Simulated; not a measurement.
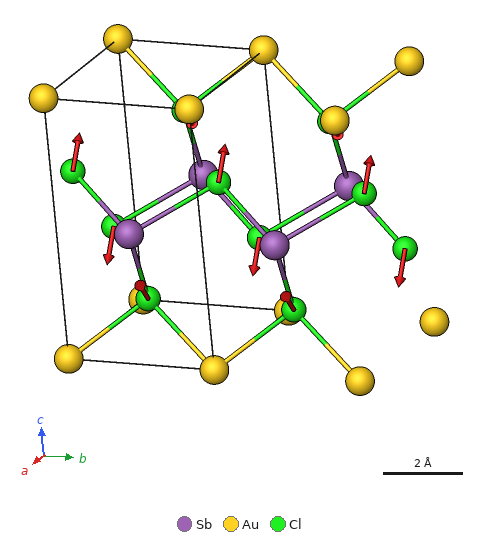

A relaxation of solid SbAuCl$_{4}$ (built on the CaPbI4-10 type type). The starting structure is drawn; red arrows show the displacements (the part carried along by the change of the cell is left out), magnified 2 times.

A ball-and-stick model of the cell of the calculation, repeated 1 × 2 × 1 with one cell outlined, seen slightly off an axis.

Level of theory: DFT, r2SCAN+rVV10, plane waves, PAW.

Input
```yaml
crystal:
  lattice:
    - [6.315807375, 0.0, 0.9642930456]
    - [0.0, 3.8761390066, 0.0]
    - [1.0271951551, 0.0, 7.6040925726]
  atoms:
    - { symbol: Sb, position: [0.0, 0.5, 0.5] }
    - { symbol: Au, position: [0.0, 0.0, 0.0] }
    - { symbol: Cl, position: [0.2777458174, 0.0, 0.3434146235] }
    - { symbol: Cl, position: [0.1619029858, 0.5, 0.784455612] }
    - { symbol: Cl, position: [0.8380970142, 0.5, 0.215544388] }
    - { symbol: Cl, position: [0.7222541826, 0.0, 0.6565853765] }
kpoints:
  mp_grid: { grid: [4, 6, 4] }
hamiltonian:
  xc: r2scan
  dispersion: rvv10
scf:
  occupations: { method: fermi_dirac, width: 0.03 }
relax:
  f_tol: 0.01
  cell: {}
  max_steps: 120
```

Command:
```bash
dft run input.yaml --threads 2 --pin off --max-ram 2211MiB --backend cpu --events-out ev --progress --plain --runs-dir out
```

**What did the optimiser do to the structure, and how much energy did it gain?**

The largest moves relative to the cell, 0.56 Å, are those of Cl4 and Cl5. Cl4 goes along [−1 0 −1]. Sb and Au stay in place. The drawn cell changes as follows: a 6.389 → 6.475 Å (+1.4 %), b 3.876 → 3.901 Å (+0.6 %), c 7.673 → 8.474 Å (+10.4 %), β 73.6° → 48.5°; the volume changes by −12.1 %. Some distances before and after: Au2–Cl3 4.624 → 3.071 Å, Au2–Cl4 2.568 → 2.605 Å, Sb1–Cl3 2.673 → 2.688 Å, Sb1–Cl4 2.666 → 2.653 Å. Among the angles between lasting bonds that change: Sb1–Cl4–Au2 110.4° → 125.0°. The space group stays P2/m (No. 10). The energy falls by 29.6 meV per atom in 18 accepted moves (21 points after the start). The largest force component goes from 0.22 to 0.0012 eV/Å. The pressure goes from 0.42 to 0.00 GPa. The line search rejected the trial steps at points 10, 15 of the run, counted from 0. At 1 point the geometry stayed and the basis and grid were re-selected for the new cell (energy shift of 0.4 meV per atom at most each time). The run took 7.2 min on 2 threads of Arm Neoverse V2 (shared host), peak memory 1.1 GiB.
